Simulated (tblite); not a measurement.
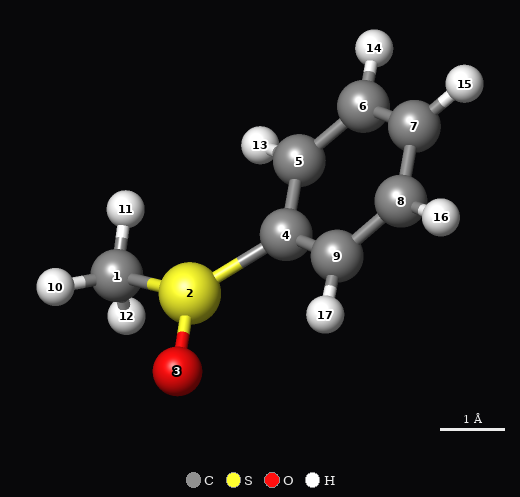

The input geometry (ball-and-stick view, seen at a tilt; atoms are numbered from 1 in the order of the input).

## Saddle-point search, with input and output: C$_{7}$H$_{8}$OS

The run: saddle-point search of C$_{7}$H$_{8}$OS, SMILES C[S@@](=O)c1ccccc1. Method and program: GFN2-xTB saddle search (eigenvector following) and harmonic vibrations, gas phase (tblite 0.8.0).

## The program's output
```
step      E/eV     max force
  0    -714.66924   4.2019
  1    -715.19215   3.6531
  2    -715.55702   1.8924
  3    -715.81816   1.7946
  4    -715.94485   1.5194
  5    -716.01332   1.9040
  6    -716.13879   1.2517
  7    -716.21523   1.0455
  8    -716.27165   0.7656
  9    -716.32225   0.2724
 10    -716.35180   0.3392
 11    -716.38199   0.2136
 12    -716.40059   0.2969
 13    -716.41293   0.4037
 14    -716.42220   0.4510
 15    -716.42940   0.4001
 16    -716.44248   0.2492
 17    -716.44883   0.2587
 18    -716.45404   0.1093
 19    -716.45234   0.2816
 20    -716.45479   0.0984
 21    -716.45628   0.0512
 22    -716.45602   0.1186
 23    -716.45660   0.0245
 24    -716.45641   0.0395
 25    -716.45616   0.0459
 26    -716.45615   0.0094
 27    -716.45615   0.0010
lowest wavenumbers (cm-1): -45.1 109.4 190.0 227.6 256.2 275.6
```

## Trajectory as extended XYZ (Å, eV, eV/Å), 12 frames, from step=0 to step=27
```
17
Properties=species:S:1:pos:R:3:forces:R:3 step=0 energy=-714.66924
C     2.9408    0.8944    0.6488    0.3420  -1.2270   0.1940
S     1.7251    0.3737   -0.6723   -1.2640   3.9200  -0.8320
O     2.2525    0.1373   -2.0377    0.4240  -1.4300   0.4090
C     0.0774   -0.2052   -0.2767    0.4910  -1.2490   0.2400
C    -0.4573    0.0201    0.9814    0.0030  -0.0020   0.0150
C    -1.8181   -0.1451    1.1641   -0.0030   0.0050   0.0080
C    -2.6278   -0.5435    0.1122    0.0020   0.0100  -0.0130
C    -2.0722   -0.7785   -1.1363    0.0090  -0.0130  -0.0150
C    -0.7148   -0.6192   -1.3379    0.0130  -0.0010  -0.0030
H     3.4784    1.6910    0.1512    0.0000  -0.0200  -0.0030
H     2.3125    1.2717    1.4424   -0.0130   0.0110  -0.0140
H     3.6217    0.1248    1.0067   -0.0140  -0.0010   0.0040
H     0.1714    0.3190    1.8043    0.0150   0.0020   0.0090
H    -2.2474    0.0289    2.1391    0.0030   0.0040   0.0190
H    -3.6879   -0.6744    0.2661    0.0050  -0.0030   0.0010
H    -2.6955   -1.1017   -1.9561   -0.0080   0.0060  -0.0080
H    -0.2588   -0.7932   -2.2992   -0.0050  -0.0110  -0.0110
17
Properties=species:S:1:pos:R:3:forces:R:3 step=2 energy=-715.55702
C     2.9467    0.8832    0.6477   -0.2480  -0.0470  -0.2920
S     1.6642    0.5279   -0.7011   -0.2620   1.4380  -1.2020
O     2.2910    0.0230   -1.9408   -0.1850  -0.5690   1.0320
C     0.1044   -0.3543   -0.2436    0.4670   0.2240  -0.0180
C    -0.4519   -0.0485    0.9895    0.0290  -0.1130   0.0040
C    -1.8200   -0.1622    1.1668    0.0280  -0.1150   0.0340
C    -2.6309   -0.5290    0.1044   -0.0250  -0.0160   0.0150
C    -2.0782   -0.7607   -1.1452    0.0760  -0.1560  -0.0210
C    -0.7086   -0.6639   -1.3279    0.0340  -0.1130   0.0800
H     3.3661    1.7399    0.1065    0.2030  -0.2180   0.4410
H     2.3389    1.2404    1.4726    0.1520  -0.0630   0.0280
H     3.7315    0.2069    0.9735   -0.3060  -0.2040  -0.2310
H     0.1763    0.2840    1.8038   -0.0250  -0.0820  -0.0070
H    -2.2516    0.0474    2.1344   -0.0180   0.0050  -0.0100
H    -3.6983   -0.6188    0.2472    0.0270   0.0490  -0.0120
H    -2.7142   -1.0114   -1.9835    0.0400   0.0130   0.0570
H    -0.2657   -0.8040   -2.3045    0.0120  -0.0340   0.1000
17
Properties=species:S:1:pos:R:3:forces:R:3 step=4 energy=-715.94485
C     2.8656    0.9145    0.6126   -0.2870   0.1550  -0.1320
S     1.6346    0.6391   -0.7788    0.4670  -0.1670  -1.3840
O     2.3183   -0.0712   -1.8998   -0.6070   0.3310   1.3530
C     0.1332   -0.3038   -0.2443    0.2070   0.3780  -0.0590
C    -0.4272   -0.0644    1.0000   -0.0030  -0.0030   0.0350
C    -1.7974   -0.1828    1.1760    0.0000  -0.0920  -0.0070
C    -2.6145   -0.5076    0.1046   -0.0270  -0.0160   0.0370
C    -2.0527   -0.7697   -1.1357    0.0110  -0.0960   0.0320
C    -0.6837   -0.6713   -1.3102    0.0470  -0.0080  -0.0040
H     3.3878    1.7670    0.1777    0.1360  -0.0760   0.1720
H     2.3062    1.2587    1.4762    0.0130  -0.1180  -0.0090
H     3.5830    0.1488    0.8707   -0.2100  -0.2920  -0.1500
H     0.1982    0.2230    1.8320   -0.0100   0.0350   0.0130
H    -2.2317    0.0172    2.1445    0.0150  -0.0250   0.0110
H    -3.6906   -0.5424    0.2310    0.1480  -0.0070   0.0020
H    -2.6891   -1.0102   -1.9765    0.0650  -0.0510   0.0470
H    -0.2399   -0.8448   -2.2801    0.0330   0.0500   0.0430
17
Properties=species:S:1:pos:R:3:forces:R:3 step=7 energy=-716.21523
C     2.7476    0.9414    0.5704   -0.0080   0.1060  -0.0650
S     1.6783    0.6291   -0.9143    0.4390  -0.3720  -0.6990
O     2.3932   -0.3364   -1.7857   -0.4810   0.4890   0.7890
C     0.1537   -0.1742   -0.2655   -0.0170   0.1360  -0.0960
C    -0.3848   -0.0198    1.0012   -0.0050   0.0260  -0.0240
C    -1.7487   -0.2010    1.1929    0.0550  -0.0090   0.0070
C    -2.5739   -0.5116    0.1258    0.0130  -0.0360   0.0110
C    -2.0239   -0.7445   -1.1253    0.0130  -0.0280   0.0100
C    -0.6656   -0.5805   -1.3149   -0.0010   0.0250   0.0000
H     3.3498    1.7983    0.2614   -0.0050  -0.1630   0.1250
H     2.1393    1.2247    1.4210   -0.0010  -0.0530  -0.0410
H     3.3930    0.1016    0.7915   -0.0810  -0.1090  -0.0190
H     0.2354    0.2378    1.8472    0.0020   0.0690  -0.0330
H    -2.1744   -0.0596    2.1765    0.0460  -0.0110  -0.0140
H    -3.6442   -0.5635    0.2640    0.0330  -0.0700   0.0330
H    -2.6566   -1.0080   -1.9601    0.0100  -0.0430   0.0300
H    -0.2183   -0.7339   -2.2859   -0.0130   0.0450  -0.0130
17
Properties=species:S:1:pos:R:3:forces:R:3 step=9 energy=-716.32225
C     2.6968    0.9336    0.5756    0.1670  -0.0140   0.0240
S     1.7158    0.6305   -0.9653    0.1600  -0.0390  -0.1690
O     2.4177   -0.4244   -1.7073   -0.1460   0.0790   0.2110
C     0.1511   -0.0859   -0.3156   -0.0400   0.0540  -0.0380
C    -0.3568    0.0303    0.9671   -0.0750   0.0140  -0.0200
C    -1.7067   -0.2091    1.1942    0.0670   0.0050  -0.0200
C    -2.5474   -0.5486    0.1479    0.0060  -0.0320  -0.0040
C    -2.0231   -0.7387   -1.1217    0.0580   0.0010   0.0040
C    -0.6773   -0.5096   -1.3480   -0.1000   0.0090   0.0070
H     3.4121    1.7121    0.2944   -0.0920  -0.2210   0.1300
H     2.0489    1.3070    1.3605    0.0780  -0.0130  -0.0490
H     3.2285    0.0302    0.8773   -0.1840   0.1590  -0.0730
H     0.2735    0.3003    1.8010   -0.0130   0.0470  -0.0240
H    -2.1079   -0.1004    2.1917    0.0350  -0.0030  -0.0060
H    -3.6102   -0.6596    0.3190    0.0940  -0.0620   0.0110
H    -2.6662   -1.0298   -1.9395    0.0190  -0.0220   0.0260
H    -0.2488   -0.6379   -2.3312   -0.0330   0.0380  -0.0090
17
Properties=species:S:1:pos:R:3:forces:R:3 step=12 energy=-716.40059
C     2.6664    0.9145    0.5912    0.0880  -0.0010   0.0980
S     1.7553    0.6376   -0.9985    0.1220  -0.2290  -0.0330
O     2.4027   -0.5258   -1.6228   -0.1520   0.2240   0.1220
C     0.1318    0.0319   -0.3702    0.0010   0.0170  -0.0300
C    -0.3474    0.1126    0.9253   -0.0350   0.0080  -0.0140
C    -1.6703   -0.2141    1.1903    0.0260   0.0020  -0.0080
C    -2.5128   -0.6164    0.1687    0.0000  -0.0200  -0.0310
C    -2.0200   -0.7393   -1.1220    0.0210   0.0070   0.0330
C    -0.7016   -0.4139   -1.3880   -0.0470   0.0070   0.0070
H     3.5057    1.5648    0.3341   -0.1110  -0.1780   0.0840
H     2.0308    1.4197    1.3166    0.1550  -0.0840  -0.1620
H     3.0367   -0.0441    0.9617   -0.1470   0.2400  -0.0620
H     0.2858    0.4177    1.7435   -0.0100   0.0240  -0.0100
H    -2.0442   -0.1398    2.2015    0.0180  -0.0060  -0.0160
H    -3.5520   -0.8327    0.3775    0.0780  -0.0260  -0.0100
H    -2.6662   -1.0710   -1.9212    0.0130  -0.0060   0.0110
H    -0.3008   -0.5017   -2.3877   -0.0200   0.0230   0.0230
17
Properties=species:S:1:pos:R:3:forces:R:3 step=14 energy=-716.42220
C     2.6338    0.9400    0.5916    0.0770   0.0090   0.2490
S     1.7847    0.5734   -1.0115    0.0270   0.0450  -0.0290
O     2.4169   -0.6448   -1.5261   -0.0300   0.0220   0.0400
C     0.1324    0.0503   -0.3977   -0.0260   0.0080   0.0000
C    -0.3223    0.1008    0.9076    0.0150  -0.0030  -0.0140
C    -1.6347   -0.2453    1.1908   -0.0080  -0.0110   0.0050
C    -2.4894   -0.6410    0.1774    0.0120  -0.0100  -0.0210
C    -2.0290   -0.7070   -1.1285   -0.0130  -0.0010   0.0210
C    -0.7227   -0.3556   -1.4141    0.0210   0.0040   0.0100
H     3.5435    1.4861    0.3203   -0.2170  -0.1890   0.1290
H     2.0006    1.5729    1.2238    0.2880  -0.2180  -0.2700
H     2.8979   -0.0054    1.0812   -0.1370   0.3680  -0.1410
H     0.3249    0.3955    1.7184    0.0000   0.0000  -0.0030
H    -1.9873   -0.1992    2.2110    0.0000  -0.0130  -0.0090
H    -3.5124   -0.8992    0.4053   -0.0100  -0.0130  -0.0010
H    -2.6892   -1.0216   -1.9230    0.0030  -0.0030   0.0090
H    -0.3478   -0.3997   -2.4266   -0.0020   0.0050   0.0240
17
Properties=species:S:1:pos:R:3:forces:R:3 step=17 energy=-716.44883
C     2.6122    0.9472    0.5920    0.0450   0.0020   0.1290
S     1.7952    0.5722   -1.0247    0.0330  -0.0640   0.0200
O     2.4054   -0.6772   -1.4921   -0.0400   0.0860   0.0170
C     0.1302    0.0841   -0.4130   -0.0070  -0.0020  -0.0010
C    -0.3085    0.1090    0.8986   -0.0110  -0.0040  -0.0070
C    -1.6109   -0.2674    1.1925   -0.0020  -0.0060  -0.0110
C    -2.4707   -0.6662    0.1837    0.0090  -0.0010   0.0010
C    -2.0270   -0.6987   -1.1290    0.0020   0.0020   0.0130
C    -0.7301   -0.3197   -1.4249   -0.0070  -0.0010   0.0090
H     3.5942    1.3523    0.3426   -0.1430  -0.0920   0.0730
H     2.0318    1.6949    1.1333    0.1540  -0.1450  -0.1300
H     2.7280    0.0215    1.1598   -0.0460   0.2310  -0.1070
H     0.3438    0.4070    1.7044   -0.0150  -0.0030  -0.0100
H    -1.9513   -0.2467    2.2177    0.0030  -0.0060  -0.0100
H    -3.4848   -0.9540    0.4205    0.0220   0.0010  -0.0040
H    -2.6913   -1.0144   -1.9197    0.0070   0.0010   0.0080
H    -0.3661   -0.3441   -2.4416   -0.0030   0.0020   0.0110
17
Properties=species:S:1:pos:R:3:forces:R:3 step=19 energy=-716.45234
C     2.6072    0.9777    0.5806   -0.1080  -0.0580  -0.0860
S     1.8100    0.5246   -1.0286    0.0850  -0.2180   0.0140
O     2.4154   -0.7568   -1.4210   -0.1100   0.2490   0.0720
C     0.1317    0.0783   -0.4149    0.0080  -0.0040  -0.0260
C    -0.2987    0.0790    0.8997    0.0150   0.0020  -0.0110
C    -1.6012   -0.2965    1.1938   -0.0070  -0.0040  -0.0090
C    -2.4693   -0.6696    0.1826    0.0140   0.0030  -0.0080
C    -2.0359   -0.6730   -1.1340   -0.0080   0.0000   0.0200
C    -0.7388   -0.2958   -1.4299    0.0190   0.0060   0.0120
H     3.5961    1.3378    0.3366    0.1760   0.0430  -0.0540
H     2.0423    1.7633    1.0613   -0.0700   0.0810   0.0110
H     2.6879    0.0965    1.2015   -0.0190  -0.0960   0.0680
H     0.3594    0.3583    1.7076   -0.0040  -0.0040  -0.0170
H    -1.9347   -0.2972    2.2215    0.0040  -0.0020  -0.0120
H    -3.4818   -0.9599    0.4204    0.0020  -0.0020   0.0000
H    -2.7071   -0.9671   -1.9273    0.0050   0.0020   0.0110
H    -0.3826   -0.2995   -2.4499   -0.0020   0.0010   0.0140
17
Properties=species:S:1:pos:R:3:forces:R:3 step=22 energy=-716.45602
C     2.5944    0.9964    0.5746   -0.0140  -0.0090   0.0220
S     1.8187    0.4981   -1.0287    0.0400  -0.0910   0.0120
O     2.4289   -0.7893   -1.3803   -0.0490   0.1040   0.0290
C     0.1361    0.0685   -0.4192    0.0000  -0.0020  -0.0120
C    -0.2862    0.0531    0.8977    0.0040   0.0010  -0.0070
C    -1.5889   -0.3183    1.1948   -0.0060  -0.0020  -0.0040
C    -2.4657   -0.6705    0.1838    0.0070   0.0010  -0.0050
C    -2.0411   -0.6557   -1.1353   -0.0050  -0.0010   0.0100
C    -0.7430   -0.2836   -1.4341    0.0090   0.0030   0.0050
H     3.6091    1.3023    0.3366   -0.0110  -0.0060   0.0090
H     2.0440    1.8330    0.9934    0.0310  -0.0460  -0.0270
H     2.6222    0.1454    1.2486   -0.0050   0.0480  -0.0350
H     0.3788    0.3182    1.7043   -0.0040   0.0000  -0.0060
H    -1.9155   -0.3328    2.2245    0.0010   0.0000  -0.0070
H    -3.4782   -0.9588    0.4237    0.0010  -0.0020   0.0000
H    -2.7199   -0.9323   -1.9283    0.0040   0.0010   0.0070
H    -0.3937   -0.2738   -2.4562   -0.0010   0.0000   0.0080
17
Properties=species:S:1:pos:R:3:forces:R:3 step=24 energy=-716.45641
C     2.5954    0.9953    0.5745   -0.0050  -0.0030   0.0090
S     1.8176    0.5008   -1.0277    0.0120  -0.0280   0.0040
O     2.4258   -0.7849   -1.3827   -0.0160   0.0350   0.0090
C     0.1355    0.0705   -0.4187    0.0000   0.0000  -0.0040
C    -0.2873    0.0549    0.8979    0.0010   0.0010  -0.0020
C    -1.5894   -0.3188    1.1949   -0.0020   0.0000  -0.0020
C    -2.4653   -0.6726    0.1838    0.0030   0.0000  -0.0010
C    -2.0404   -0.6567   -1.1350   -0.0010  -0.0010   0.0030
C    -0.7428   -0.2828   -1.4335    0.0030   0.0010   0.0020
H     3.6130    1.2919    0.3378   -0.0040  -0.0040   0.0040
H     2.0516    1.8369    0.9889    0.0120  -0.0170  -0.0090
H     2.6148    0.1474    1.2509   -0.0020   0.0170  -0.0130
H     0.3768    0.3216    1.7046   -0.0020   0.0010  -0.0020
H    -1.9162   -0.3340    2.2243    0.0000   0.0000  -0.0020
H    -3.4774   -0.9628    0.4235    0.0010  -0.0010   0.0000
H    -2.7186   -0.9341   -1.9280    0.0020  -0.0010   0.0020
H    -0.3931   -0.2726   -2.4554    0.0000   0.0000   0.0030
17
Properties=species:S:1:pos:R:3:forces:R:3 step=27 energy=-716.45615
C     2.5905    1.0128    0.5656    0.0000   0.0000   0.0000
S     1.8272    0.4672   -1.0263    0.0000   0.0010   0.0000
O     2.4365   -0.8297   -1.3320    0.0000  -0.0010   0.0000
C     0.1388    0.0597   -0.4195    0.0000   0.0000   0.0000
C    -0.2799    0.0316    0.8981    0.0000   0.0000   0.0000
C    -1.5845   -0.3332    1.1949    0.0000   0.0000   0.0000
C    -2.4665   -0.6676    0.1826    0.0000   0.0000   0.0000
C    -2.0458   -0.6394   -1.1372    0.0000   0.0000   0.0000
C    -0.7459   -0.2732   -1.4355    0.0000   0.0000   0.0000
H     3.6057    1.3158    0.3275    0.0000   0.0000   0.0000
H     2.0341    1.8568    0.9561    0.0000   0.0000   0.0000
H     2.6170    0.1829    1.2627    0.0000   0.0000   0.0000
H     0.3896    0.2822    1.7055    0.0000   0.0000   0.0000
H    -1.9083   -0.3576    2.2250    0.0000   0.0000   0.0000
H    -3.4801   -0.9527    0.4221    0.0000   0.0000   0.0000
H    -2.7287   -0.9020   -1.9311    0.0000   0.0000   0.0000
H    -0.3997   -0.2534   -2.4584    0.0000   0.0000   0.0000
```

This output came from the following input.

## Input
```
{"job": {"xc": "GFN2-xTB", "basis": "xTB", "kind": "saddle"}, "charge": 0, "multiplicity": 1}
C      2.940798     0.894359     0.648803
S      1.725120     0.373711    -0.672282
O      2.252489     0.137320    -2.037715
C      0.077400    -0.205156    -0.276700
C     -0.457286     0.020082     0.981379
C     -1.818081    -0.145062     1.164119
C     -2.627838    -0.543548     0.112183
C     -2.072170    -0.778509    -1.136326
C     -0.714787    -0.619240    -1.337851
H      3.478366     1.690955     0.151178
H      2.312544     1.271663     1.442412
H      3.621702     0.124838     1.006684
H      0.171366     0.319031     1.804261
H     -2.247404     0.028877     2.139073
H     -3.687917    -0.674398     0.266082
H     -2.695472    -1.101723    -1.956091
H     -0.258830    -0.793200    -2.299208
```

The first line tells a small driver script what to run in tblite; the rest is the geometry in Å.

Command:
```bash
OMP_NUM_THREADS=1 python <driver script> task.json out
```

## Key numbers

| quantity | value |
| --- | --- |
| outcome | converged |
| total energy | −716.4562 eV |
| point group | C1 |
| hardware | 1 CPU thread, shared host |
| wall time | 11 s |
| peak memory | 0.2 GiB |

Hardware used: one thread of Arm Neoverse N1. The machine was shared with other jobs.
